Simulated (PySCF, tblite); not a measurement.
# C5H14GeO: geometry, infrared bands and NMR shifts

What infrared bands and NMR shifts should C5H14GeO (`C[CH2][GeH2][O]C(C)C`) show?

Programs: tblite 0.8.0 and PySCF 2.14.0, with density-fitted response routines of our own. Each step states its level of theory. These are calculated values for one molecule in the gas phase, unless marked as measured. Atoms count from 0, in the outputs and in this text.

**1. The starting structure**

21 atoms, charge 0, multiplicity 1; geometry from: force field or distance geometry start.

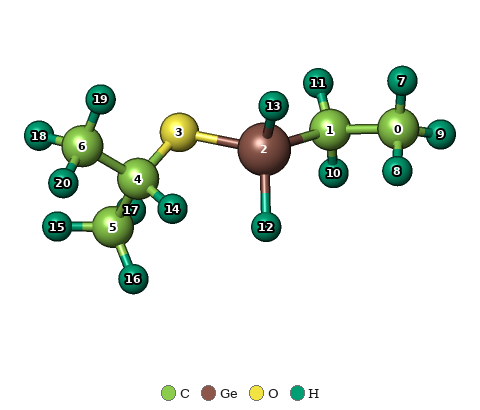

The starting geometry (carbon green, germanium brown, oxygen yellow, hydrogen teal), atoms numbered; sticks join atoms by distance.

**2. Geometry optimisation with GFN2-xTB**

Job settings and geometry (Å):

```
{"job": {"kind": "relax", "xc": "GFN2-xTB", "basis": "xTB"}, "charge": 0, "multiplicity": 1}
C      3.573900     0.335100    -0.130000
C      2.399700    -0.622900    -0.265100
Ge     0.812000     0.462100    -0.052300
O     -0.666200    -0.435700    -0.584500
C     -1.704800     0.048300     0.221900
C     -2.097600    -1.107400     1.115600
C     -2.855400     0.609500    -0.560800
H      3.654400     0.932900    -1.062800
H      3.310600     1.034500     0.695800
H      4.514400    -0.174900     0.094400
H      2.505200    -1.352300     0.601300
H      2.382300    -1.163800    -1.203100
H      0.609000     0.715600     1.475300
H      0.845600     1.761200    -0.893600
H     -1.249700     0.842200     0.888200
H     -3.175600    -1.282400     0.974400
H     -1.869300    -0.836100     2.190000
H     -1.512000    -2.016600     0.841200
H     -3.529400    -0.216400    -0.864700
H     -2.491900     1.193200    -1.439000
H     -3.464300     1.290700     0.112100
```

The run is started by

```
$ OMP_NUM_THREADS=1 python probes_run.py task.json out
```

This one command runs all jobs of the session in turn.

Standard output:

```text
step      E/eV     max force
  0    -648.01996    1.513
  1    -648.22851    0.845
  2    -648.31783    0.658
  3    -648.37378    0.555
  4    -648.43584    0.443
  5    -648.47460    0.476
  6    -648.51431    0.575
  7    -648.54575    0.384
  8    -648.57155    0.387
  9    -648.59226    0.409
 10    -648.61187    0.390
 11    -648.62963    0.322
 12    -648.64457    0.324
 13    -648.65716    0.272
 14    -648.66800    0.224
 15    -648.67690    0.234
 16    -648.68527    0.230
 17    -648.69549    0.269
 18    -648.70843    0.314
 19    -648.72328    0.349
 20    -648.73817    0.256
 21    -648.75098    0.270
 22    -648.76183    0.305
 23    -648.77244    0.303
 24    -648.78221    0.240
 25    -648.79111    0.219
 26    -648.80090    0.279
 27    -648.81306    0.339
 28    -648.82737    0.318
 29    -648.84116    0.284
 30    -648.85195    0.265
 31    -648.86040    0.234
 32    -648.86806    0.187
 33    -648.87528    0.234
 34    -648.87969    0.283
 35    -648.88889    0.236
 36    -648.89841    0.227
 37    -648.91281    0.226
 38    -648.92406    0.234
 39    -648.93518    0.290
 40    -648.94571    0.303
 41    -648.95556    0.194
 42    -648.96362    0.190
 43    -648.97166    0.284
 44    -648.97897    0.301
 45    -648.98438    0.212
 46    -648.98825    0.096
 47    -648.99028    0.106
 48    -648.99175    0.106
 49    -648.99252    0.057
 50    -648.99289    0.038
 51    -648.99321    0.039
 52    -648.99361    0.055
 53    -648.99411    0.055
 54    -648.99460    0.038
 55    -648.99495    0.038
 56    -648.99519    0.038
 57    -648.99540    0.033
 58    -648.99563    0.034
 59    -648.99588    0.036
 60    -648.99609    0.035
 61    -648.99628    0.031
 62    -648.99645    0.030
 63    -648.99664    0.031
 64    -648.99682    0.028
 65    -648.99698    0.027
 66    -648.99715    0.030
 67    -648.99738    0.035
 68    -648.99771    0.051
 69    -648.99813    0.055
 70    -648.99855    0.041
 71    -648.99888    0.047
 72    -648.99918    0.045
 73    -648.99947    0.034
 74    -648.99976    0.033
 75    -648.99997    0.029
 76    -649.00012    0.024
 77    -649.00025    0.033
 78    -649.00043    0.034
 79    -649.00063    0.032
 80    -649.00083    0.041
 81    -649.00103    0.038
 82    -649.00129    0.034
 83    -649.00161    0.041
 84    -649.00195    0.032
 85    -649.00224    0.037
 86    -649.00252    0.038
 87    -649.00286    0.041
 88    -649.00326    0.042
 89    -649.00358    0.030
 90    -649.00377    0.026
 91    -649.00389    0.021
 92    -649.00399    0.027
 93    -649.00409    0.025
 94    -649.00415    0.016
 95    -649.00419    0.014
 96    -649.00424    0.014
 97    -649.00429    0.018
 98    -649.00435    0.019
 99    -649.00439    0.015
100    -649.00443    0.014
101    -649.00448    0.016
102    -649.00456    0.029
103    -649.00468    0.032
104    -649.00478    0.020
105    -649.00484    0.017
106    -649.00490    0.019
107    -649.00496    0.029
108    -649.00504    0.030
109    -649.00512    0.018
110    -649.00518    0.018
111    -649.00523    0.017
112    -649.00529    0.025
113    -649.00537    0.026
114    -649.00546    0.021
115    -649.00555    0.022
116    -649.00562    0.025
117    -649.00570    0.031
118    -649.00580    0.027
119    -649.00587    0.015
120    -649.00591    0.011
121    -649.00593    0.011
122    -649.00596    0.011
123    -649.00598    0.011
124    -649.00601    0.013
125    -649.00603    0.011
126    -649.00606    0.011
127    -649.00609    0.014
128    -649.00614    0.016
129    -649.00618    0.020
130    -649.00622    0.015
131    -649.00625    0.014
132    -649.00628    0.013
133    -649.00632    0.014
134    -649.00635    0.015
135    -649.00638    0.017
136    -649.00641    0.015
137    -649.00645    0.013
138    -649.00649    0.018
139    -649.00654    0.018
140    -649.00661    0.022
141    -649.00672    0.031
142    -649.00687    0.038
143    -649.00706    0.041
144    -649.00726    0.036
145    -649.00748    0.035
146    -649.00769    0.044
147    -649.00789    0.040
148    -649.00806    0.047
149    -649.00825    0.044
150    -649.00839    0.038
151    -649.00855    0.030
152    -649.00865    0.023
153    -649.00870    0.018
154    -649.00874    0.012
155    -649.00877    0.011
156    -649.00880    0.011
157    -649.00884    0.013
158    -649.00889    0.018
159    -649.00895    0.021
160    -649.00902    0.023
161    -649.00912    0.022
162    -649.00924    0.026
163    -649.00932    0.035
164    -649.00948    0.026
165    -649.00962    0.028
166    -649.00991    0.040
167    -649.01023    0.053
168    -649.01068    0.054
169    -649.01146    0.073
170    -649.01190    0.059
171    -649.01232    0.052
172    -649.01243    0.098
173    -649.01315    0.038
174    -649.01366    0.032
175    -649.01410    0.043
176    -649.01427    0.030
177    -649.01442    0.025
178    -649.01462    0.037
179    -649.01473    0.027
180    -649.01489    0.022
181    -649.01518    0.048
182    -649.01525    0.030
183    -649.01537    0.026
184    -649.01553    0.037
185    -649.01560    0.032
186    -649.01570    0.022
187    -649.01579    0.026
188    -649.01589    0.026
189    -649.01597    0.019
190    -649.01602    0.019
191    -649.01606    0.017
192    -649.01610    0.015
193    -649.01617    0.020
194    -649.01624    0.019
195    -649.01632    0.027
196    -649.01641    0.020
197    -649.01652    0.023
198    -649.01664    0.030
199    -649.01676    0.027
200    -649.01683    0.028
201    -649.01694    0.019
202    -649.01702    0.022
203    -649.01710    0.019
204    -649.01717    0.017
205    -649.01722    0.012
206    -649.01724    0.010
207    -649.01726    0.009
```

Relaxation path: (not every step is listed)

| step | energy from step 0 (eV) | largest force (eV/Å) |
| --- | --- | --- |
| 0 | 0.0000 | 1.5129 |
| 1 | -0.2086 | 0.8453 |
| 2 | -0.2979 | 0.6575 |
| 3 | -0.3538 | 0.5554 |
| 4 | -0.4159 | 0.4429 |
| 5 | -0.4546 | 0.4762 |
| 6 | -0.4944 | 0.5753 |
| 7 | -0.5258 | 0.3844 |
| 8 | -0.5516 | 0.3874 |
| 27 | -0.7931 | 0.3393 |
| 46 | -0.9683 | 0.0963 |
| 65 | -0.9770 | 0.0273 |
| 84 | -0.9820 | 0.0319 |
| 103 | -0.9847 | 0.0320 |
| 122 | -0.9860 | 0.0112 |
| 141 | -0.9868 | 0.0313 |
| 160 | -0.9891 | 0.0228 |
| 179 | -0.9948 | 0.0271 |
| 198 | -0.9967 | 0.0295 |
| 202 | -0.9971 | 0.0224 |
| 203 | -0.9971 | 0.0193 |
| 204 | -0.9972 | 0.0172 |
| 205 | -0.9973 | 0.0122 |
| 206 | -0.9973 | 0.0102 |
| 207 | -0.9973 | 0.0087 |

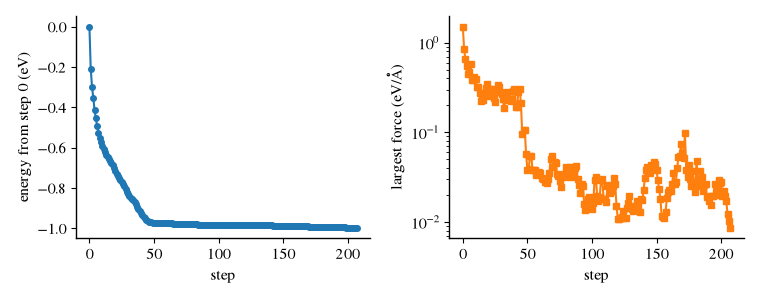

Energy and force, step by step.

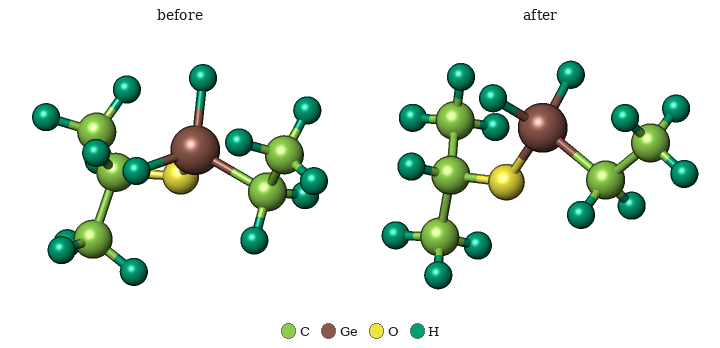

Before and after, at one scale.

Close pairs (by a distance rule), those that changed most:

| bond | before (Å) | after (Å) | change (Å) |
| --- | --- | --- | --- |
| Ge2–O3 | 1.810 | 1.755 | -0.055 |
| C6–H20 | 1.135 | 1.087 | -0.048 |
| C1–H10 | 1.137 | 1.092 | -0.046 |
| C5–H16 | 1.131 | 1.087 | -0.045 |
| C1–Ge2 | 1.935 | 1.976 | +0.042 |
| Ge2–H12 | 1.562 | 1.521 | -0.041 |
| C4–H14 | 1.132 | 1.101 | -0.031 |
| C5–H17 | 1.116 | 1.087 | -0.029 |

The next job starts from the end point, and lists it.

**3. Vibrational analysis with GFN2-xTB**

Job settings and geometry (Å):

```
{"job": {"kind": "ir", "xc": "GFN2-xTB", "basis": "xTB"}, "charge": 0, "multiplicity": 1}
C      3.707309     0.234894    -0.412610
C      2.420797    -0.417535     0.076193
Ge     0.831895     0.751367    -0.044946
O     -0.471014    -0.347135     0.372265
C     -1.818544    -0.044723     0.673931
C     -2.517043    -1.364217     0.989667
C     -2.507037     0.681534    -0.475963
H      3.613575     0.540349    -1.452870
H      3.937531     1.119861     0.176931
H      4.544086    -0.457238    -0.332509
H      2.537411    -0.735743     1.113803
H      2.213095    -1.317237    -0.505694
H      0.806698     1.929449     0.917155
H      0.599031     1.328424    -1.431371
H     -1.851809     0.599601     1.565710
H     -3.543649    -1.183770     1.297071
H     -1.990449    -1.876814     1.790202
H     -2.512005    -2.001937     0.109355
H     -2.438504     0.083269    -1.381440
H     -2.017076     1.638799    -0.651713
H     -3.553218     0.855748    -0.238937
```

Standard output:

```text
mode    cm-1     km/mol
  1      29.6      0.13
  2      34.1      0.06
  3      63.1      3.29
  4      70.0      0.97
  5     164.0      2.49
  6     189.0      0.18
  7     201.8      0.43
  8     236.8      0.05
  9     243.2      1.44
 10     297.9     10.64
 11     395.5      1.61
 12     419.9     46.36
 13     463.4     18.57
 14     560.2    111.58
 15     563.2     43.61
 16     600.9     46.25
 17     695.6    252.25
 18     729.7     59.17
 19     839.1    225.11
 20     878.3     39.64
 21     937.6      2.11
 22     965.6     18.59
 23     968.2      2.41
 24     977.1     74.56
 25    1006.6      8.06
 26    1070.9     11.09
 27    1141.8     58.84
 28    1157.3     80.88
 29    1167.9     32.19
 30    1222.6      6.12
 31    1254.1      4.23
 32    1320.4     15.95
 33    1323.7     19.90
 34    1389.0     11.45
 35    1401.9      6.82
 36    1413.7      0.88
 37    1455.8      0.35
 38    1473.7      1.19
 39    1482.6      3.67
 40    1484.4      0.35
 41    1497.5      3.71
 42    1503.3      4.61
 43    1503.7      1.41
 44    1822.3    258.15
 45    1871.9    613.57
 46    2841.2     79.41
 47    2954.4     33.31
 48    2968.4     28.21
 49    3003.0     43.25
 50    3013.7     51.31
 51    3020.2     47.49
 52    3028.3     22.43
 53    3033.2      7.59
 54    3036.6      4.62
 55    3041.6     54.63
 56    3042.4     56.10
 57    3047.4     26.42
```

Which atoms move in the most intense modes:

| cm⁻¹ | km/mol | atoms |
| --- | --- | --- |
| 560 | 111.6 | O3 36 %, C4 13 %, Ge2 12 %, H12 12 % |
| 696 | 252.2 | H13 51 %, H12 36 % |
| 839 | 225.1 | H12 50 %, H13 47 % |
| 977 | 74.6 | O3 25 %, C4 15 %, H16 12 %, H15 11 % |
| 1157 | 80.9 | C4 38 %, H14 15 %, C5 11 % |
| 1822 | 258.1 | H12 58 %, H13 41 % |
| 1872 | 613.6 | H13 57 %, H12 41 % |
| 2841 | 79.4 | H14 93 % |

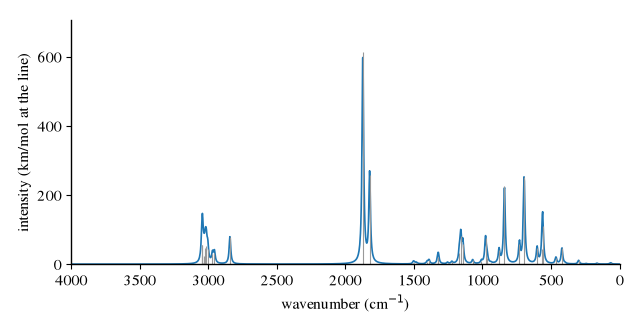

The infrared spectrum from these modes, unscaled. Lines are broadened to a width of 14 cm⁻¹ (Lorentzian).

**4. Shielding tensors: PBE0/pcSseg-1**

The job, as its differences from that of step 3:

```diff
@@ -1,2 +1,2 @@
-{"job": {"kind": "ir", "xc": "GFN2-xTB", "basis": "xTB"}, "charge": 0, "multiplicity": 1}
+{"job": {"kind": "nmr", "xc": "PBE0", "basis": "pcSseg-1"}, "charge": 0, "multiplicity": 1}
 C      3.707309     0.234894    -0.412610
```

Method: GIAO PBE0/pcSseg-1 NMR shielding, non-relativistic, gas phase.

Standard output:

```text
coarse grid: 73104 points
cycle   1  E = -2350.1934485389  dE = -1.710e-01  |g| = 1.152e+00  |ddm| = 3.905e+00
cycle   2  E = -2349.9370059749  dE =  2.564e-01  |g| = 1.609e+00  |ddm| = 1.979e+00
cycle   3  E = -2350.3426781137  dE = -4.057e-01  |g| = 2.946e-01  |ddm| = 1.543e+00
cycle   4  E = -2350.3576195382  dE = -1.494e-02  |g| = 7.475e-02  |ddm| = 2.526e-01
cycle   5  E = -2350.3584638226  dE = -8.443e-04  |g| = 1.345e-02  |ddm| = 6.659e-02
cycle   6  E = -2350.3585034623  dE = -3.964e-05  |g| = 4.519e-03  |ddm| = 1.598e-02
cycle   7  E = -2350.3585081787  dE = -4.716e-06  |g| = 7.474e-04  |ddm| = 3.615e-03
final grid: 155496 points
cycle   8  E = -2350.3585465772  dE = -6.955e-08  |g| = 7.847e-04  |ddm| = 2.271e-03
cycle   9  E = -2350.3585465118  dE =  6.544e-08  |g| = 9.867e-04  |ddm| = 1.631e-03
cycle  10  E = -2350.3585467204  dE = -2.087e-07  |g| = 1.430e-04  |ddm| = 8.894e-04
cycle  11  E = -2350.3585467242  dE = -3.723e-09  |g| = 2.880e-05  |ddm| = 1.148e-04
cycle  12  E = -2350.3585467243  dE = -1.251e-10  |g| = 2.886e-06  |ddm| = 2.416e-05
converged SCF energy = -2350.3585467243

GIAO shielding tensors (ppm)
atom      isotropic    diamagn.    paramagn.     s11        s22        s33       span
  0 C      177.732     244.357     -66.625    171.338    172.893    188.964     17.626
  1 C      174.131     252.826     -78.695    158.091    174.699    189.604     31.513
  2 Ge    1360.291    2759.563   -1399.272   1247.289   1317.580   1516.003    268.714
  3 O      283.230     408.779    -125.549    249.200    269.661    330.830     81.630
  4 C      114.205     238.618    -124.413     86.267     98.635    157.713     71.445
  5 C      158.457     248.007     -89.551    138.955    149.887    186.528     47.574
  6 C      159.794     251.083     -91.289    145.250    150.430    183.704     38.454
  7 H       30.691      28.662       2.029     25.491     29.436     37.145     11.654
  8 H       30.770      28.122       2.648     25.587     29.301     37.422     11.835
  9 H       30.311      25.944       4.366     25.138     27.398     38.396     13.257
 10 H       30.331      33.076      -2.745     24.808     29.982     36.202     11.393
 11 H       30.391      33.936      -3.545     24.646     30.427     36.099     11.453
 12 H       26.651      31.611      -4.959     20.184     22.652     37.117     16.933
 13 H       26.572      32.136      -5.564     19.374     23.594     36.747     17.373
 14 H       27.684      31.586      -3.903     24.237     26.855     31.960      7.723
 15 H       30.846      28.894       1.952     26.588     28.378     37.572     10.984
 16 H       30.197      30.659      -0.462     26.048     28.520     36.022      9.974
 17 H       30.565      30.896      -0.331     27.871     28.988     34.835      6.964
 18 H       30.678      32.048      -1.370     28.205     28.939     34.891      6.686
 19 H       30.235      32.251      -2.015     25.399     30.440     34.867      9.468
 20 H       30.699      29.765       0.933     26.381     28.377     37.339     10.958
```

Wall time 80 s (1 thread of Arm Neoverse N1, shared host); peak memory 0.88 GiB.

The references, computed at this level on geometries of the same kind, shield at (ppm): ¹H TMS 31.72, ¹³C TMS 186.9, ¹⁷O H2O 336.1, ⁷³Ge GeMe4 1331. Their shielding less the atom's gives the shift. The references are single molecules in the gas phase, so shifts against H2O, NH3, PH3, H3PO4 or CFCl3 are not on the usual liquid scales and can be off by tens of ppm. Atoms listed in one row are averaged.

| atoms | environment | σ (ppm) | δ (ppm) |
| --- | --- | --- | --- |
| C4 | sp3 CH bonded to O | 114.2 | 72.7 |
| C5, C6 | methyl carbon | 159.1 | 27.8 |
| C1 | sp3 CH2 bonded to Ge | 174.1 | 12.8 |
| C0 | methyl carbon | 177.7 | 9.2 |
| H12, H13 | hydrogen on a germanium bonded to C, O | 26.61 | 5.11 |
| H14 | hydrogen on an sp3 CH bonded to O | 27.68 | 4.03 |
| H10, H11 | hydrogen on an sp3 CH2 bonded to Ge | 30.36 | 1.36 |
| H15, H16, H17, H18, H19, H20 | hydrogen on a methyl carbon | 30.54 | 1.18 |
| H7, H8, H9 | hydrogen on a methyl carbon | 30.59 | 1.13 |
| Ge2 | germanium bonded to C, O, 2 H | 1360 | -29 |
| O3 | oxygen bonded to C, Ge | 283.2 | 52.8 |

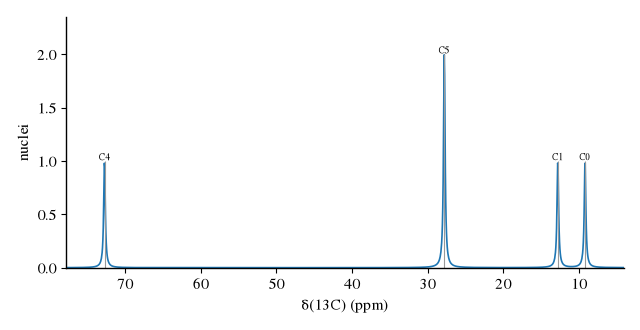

¹³C lines at the computed shifts, without couplings. Lines are broadened to a width of 0.25 ppm (Lorentzian).

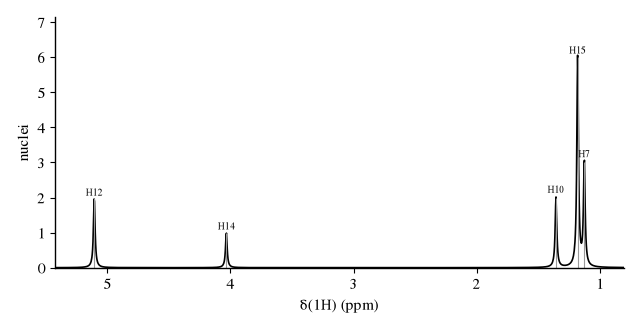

¹H lines at the computed shifts, without couplings. Lines are broadened to a width of 0.02 ppm (Lorentzian).

The run also stored atomic charges by several schemes (e):

| atoms | Mulliken | IAO | Hirshfeld | ESP fit |
| --- | --- | --- | --- | --- |
| C0 | -0.27 | -0.41 | -0.12 | -0.31 |
| C1 | -0.53 | -0.50 | -0.14 | -0.02 |
| Ge2 | 0.69 | 0.85 | 0.41 | 0.54 |
| O3 | -0.73 | -0.63 | -0.24 | -0.63 |
| C4 | 0.00 | 0.12 | 0.05 | 0.73 |
| C5, C6 | -0.24 | -0.43 | -0.13 | -0.64 |

ESP fit charges:

C0 -0.31; C1 -0.02; Ge2 0.54; O3 -0.63; C4 0.73; C5 -0.65; C6 -0.62; H7 0.08; H8 0.08; H9 0.09; H10 0.04; H11 0.05; H12 -0.13; H13 -0.12; H14 -0.05; H15 0.15; H16 0.15; H17 0.17; H18 0.17; H19 0.14; H20 0.14

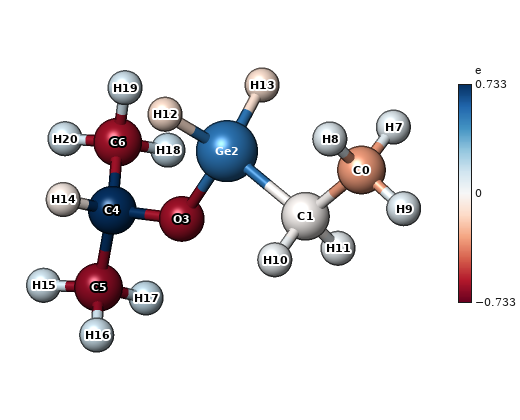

ESP fit charges, as colours on the atoms.

Mayer bond orders: C0–C1 1.03, C1–Ge2 0.97, Ge2–O3 0.80, O3–C4 0.88, C4–C5 1.04, C4–C6 1.03.

**5. Results**

```
                                                               quantity                             value
                              strongest single infrared mode (GFN2-xTB)             1872 cm⁻¹, 614 km/mol
                                           zero-point energy (GFN2-xTB)                    109.4 kcal/mol
¹³C shifts against TMS (PBE0/pcSseg-1, means over atoms taken as alike)         72.7, 27.8, 12.8, 9.2 ppm
 ¹H shifts against TMS (PBE0/pcSseg-1, means over atoms taken as alike)  5.11, 4.03, 1.36, 1.18, 1.13 ppm
                              ⁷³Ge shifts against GeMe4 (PBE0/pcSseg-1)                           -29 ppm
                                 ¹⁷O shifts against H2O (PBE0/pcSseg-1)                          52.8 ppm
```

In words: Relaxing lowered the energy by 0.997 eV in 207 steps; the close pair that moved most is Ge2–O3, from 1.810 to 1.755 Å. No mode is imaginary among the 57: a minimum at this level. The strongest single mode, at 1872 cm⁻¹, moves mainly H13 and H12. GFN2-xTB is a fitted tight-binding method: band positions and strengths are rough. Its intensities can rank the bands wrongly. The most deshielded carbon is C4 (sp3 CH bonded to O), at 72.7 ppm: pulled downfield by the heteroatom. At PBE0/pcSseg-1: Shielding is most anisotropic at Ge2 (span 269 ppm, paramagnetic term -1399 ppm). Spin-orbit coupling is left out, which matters for shieldings and couplings at and beside the heavy atoms.
